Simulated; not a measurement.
InH₃SO₂ and related structures: several calculations on one system

Part 1: Relaxation

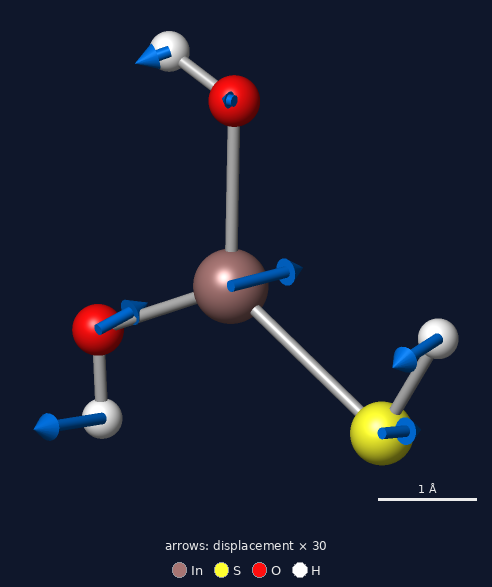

A relaxation of InH₃SO₂. The starting structure is drawn; blue arrows show the displacements, 30 times their true length. The two geometries are superimposed by the best rigid fit.

Style: ball-and-stick. Shown from a free direction.

Computed with RKS PBE0-D4/def2-TZVP.

The input:
```yaml
crystal:
  periodic: [false, false, false]
  atoms:
    - {symbol: In, position_ang: [0.595079, 0.106889, 0.075181]}
    - {symbol: S, position_ang: [0.682641, 2.417381, -0.413522]}
    - {symbol: O, position_ang: [0.260220, -0.682868, 1.859961]}
    - {symbol: O, position_ang: [0.928103, -1.213863, -1.352934]}
    - {symbol: H, position_ang: [0.990826, 2.181775, -1.700941]}
    - {symbol: H, position_ang: [0.174277, -0.031430, 2.559844]}
    - {symbol: H, position_ang: [0.881637, -2.114684, -1.021470]}
basis:
  gaussian: {orbitals: def2-TZVP}
hamiltonian: {xc: pbe0, dispersion: d4}
relax: {f_tol: 0.005, max_steps: 200}
```

Launched with:
```bash
dft run in.yaml --threads 4 --pin off --events-out ev --progress --plain --max-ram 9574MiB
```

> Describe the change and its energy.

The energy falls by 0.001 eV in 3 geometry steps. The largest force component goes from 0.054 to 0.0041 eV/Å. The largest move after the best rigid fit is that of H6, 0.037 Å. Largest moves by element: H 0.037 Å, In 0.034 Å, O 0.023 Å, S 0.020 Å. Cost: 24 s on 4 threads of Intel Xeon @ 2.50GHz, with other jobs on the host.

Part 2: Relaxation

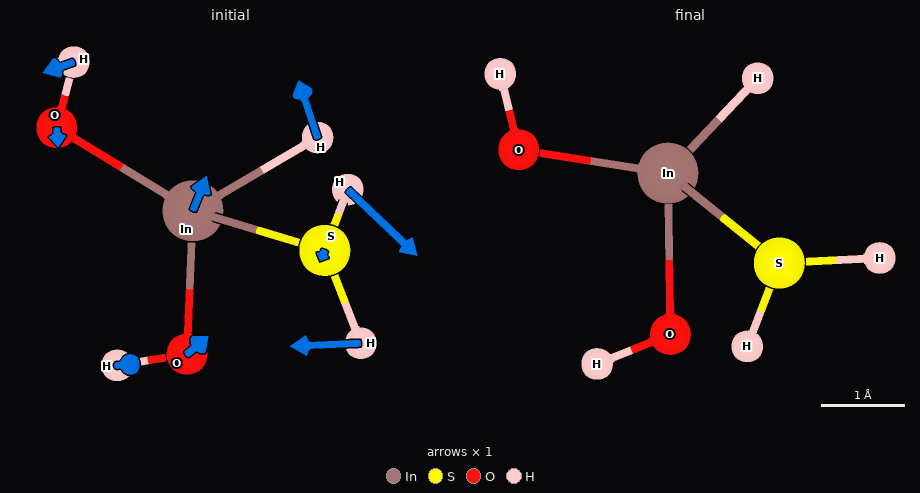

The structure of InH5SO2 (started from a transition state, displaced along its imaginary mode) before (left) and after (right) a relaxation, at one scale. The blue arrows give the displacements, at their true length.

The picture is a ball-and-stick view, seen at a tilt.

These are results of an electronic-structure code, RKS PBE0-D4/def2-TZVP, not measurements. Settings: force threshold 0.005 eV/Å; at most 200 steps.

Describe what moved and what it gained.

Answer. The energy falls by 21.2 kcal/mol in 20 geometry steps. Largest force component: 2.5 eV/Å at the start, 0.001 eV/Å at the end. The atom that moves furthest after the best rigid fit is an H atom (1.26 Å). By element the largest moves are H 1.26 Å, In 0.53 Å, O 0.47 Å, S 0.19 Å. Among the contacts that change: In–S 2.710 → 2.836 Å, H–S 1.279 → 1.344 Å, H–In 1.765 → 1.700 Å, In–O 1.989 → 2.017 Å. Among the angles between lasting bonds that change: In–S–H 53.6° → 94.9°, S–In–H 70.5° → 103.9°, S–In–O 104.2° → 78.9°.

Part 3: Reaction

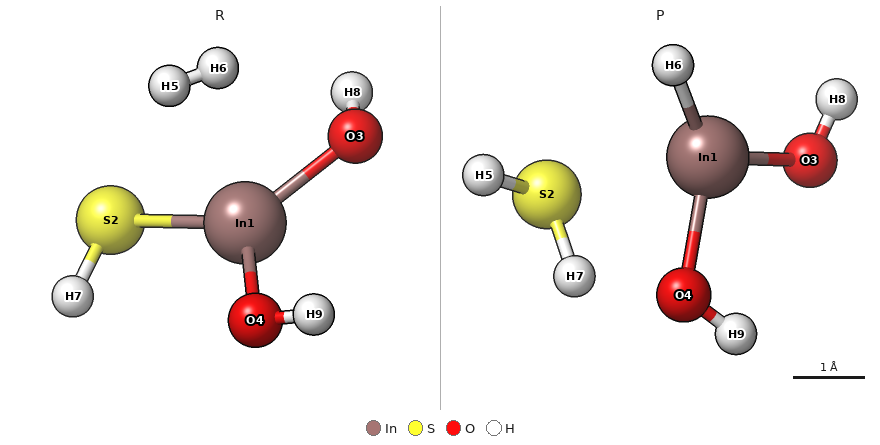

Reactant (R) and product (P) of one elementary step of InH5SO2. Style: ball-and-stick. Shown from a free direction.

Stationary points at PBE0-D4/def2-TZVP, single-point energies with CCSD(T)/CBS, B97M-V, SPW92 (LDA), B3LYP-D4, PBE-QIDH, wB97X-V (def2-TZVPP where no basis is named). The energies are electronic, without zero-point or thermal terms, and both ends are the minima reached downhill from the saddle, with any fragments still in contact. CCSD(T)/CBS stands for a frozen-core estimate: MP2 correlation extrapolated from def2-TZVPP and def2-QZVPP, CCSD(T) minus MP2 from the smaller set. Elements past krypton carry the basis set's effective core potentials.

R:
```xyz
9

In    0.5924    0.1243    0.0693
S     0.6091    2.4338   -0.4315
O     0.2962   -0.6655    1.8609
O     0.9506   -1.1937   -1.3552
H    -2.3238   -0.2461   -0.3156
H    -2.1680   -0.5464    0.3533
H     0.9125    2.2005   -1.7205
H     0.1978   -0.0132    2.5583
H     0.9331   -2.0937   -1.0190
```

P:
```xyz
9

In   -0.5005   -0.6273    0.4056
S    -0.0836    1.9952   -0.5889
O     0.7953   -0.6441    1.9200
O     0.6325   -1.0047   -1.2205
H    -1.1325    1.9678   -1.4284
H    -2.1930   -0.7855    0.4469
H     0.6205    1.1149   -1.3498
H     0.3868   -0.6213    2.7873
H     1.4744   -1.3949   -0.9723
```

Predict the saddle point between them and the barrier.

Answer. Counted by bonded pieces, R holds H₂ + InH₃SO₂ and P holds H₂S + InH₃O₂. From R over the saddle to P, bonds form: In1–H6 (2.85 → 1.93 → 1.70 Å), S2–H5 (3.97 → 1.66 → 1.34 Å). Bonds break: In1–S2 (2.36 → 2.62 → 2.84 Å), H5–H6 (0.75 → 1.09 → 3.50 Å). The saddle has one imaginary mode, 1263i cm⁻¹. With CCSD(T)/CBS the barrier is 1.55 eV from R and 1.27 eV from P, and P lies 0.28 eV above R.

```csv
level,barrier from R (eV),barrier from P (eV),P less R (eV)
CCSD(T)/CBS,1.55,1.27,0.28
B97M-V,1.30,1.13,0.18
SPW92 (LDA),0.93,0.94,−0.02
B3LYP-D4,1.47,1.22,0.26
PBE-QIDH,1.49,1.23,0.26
wB97X-V,1.56,1.33,0.23
```

Against CCSD(T)/CBS, wB97X-V comes closest on the barrier from R (+0.01 eV) and SPW92 (LDA) misses most (−0.62 eV).

Saddle geometry:

```xyz
9

In    0.1072   -0.4055    0.2072
S    -0.1021    2.1172   -0.4614
O     0.5634   -0.7949    2.0922
O     0.9036   -1.3698   -1.3218
H    -1.3305    1.0142   -0.3259
H    -1.7446    0.0295   -0.1206
H     0.0802    1.7743   -1.7494
H     0.0581   -0.2692    2.7165
H     1.4646   -2.0957   -1.0369
```

The saddle point in the same view, with dashed sticks for the bonds that form or break:

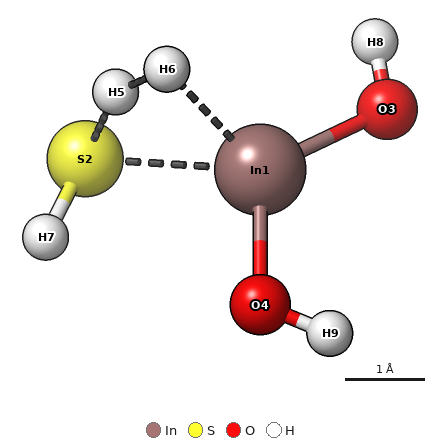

Limits of the set-up: the start holds two separate molecules, 2.9 Å apart at their closest, whose relative position is a soft coordinate.
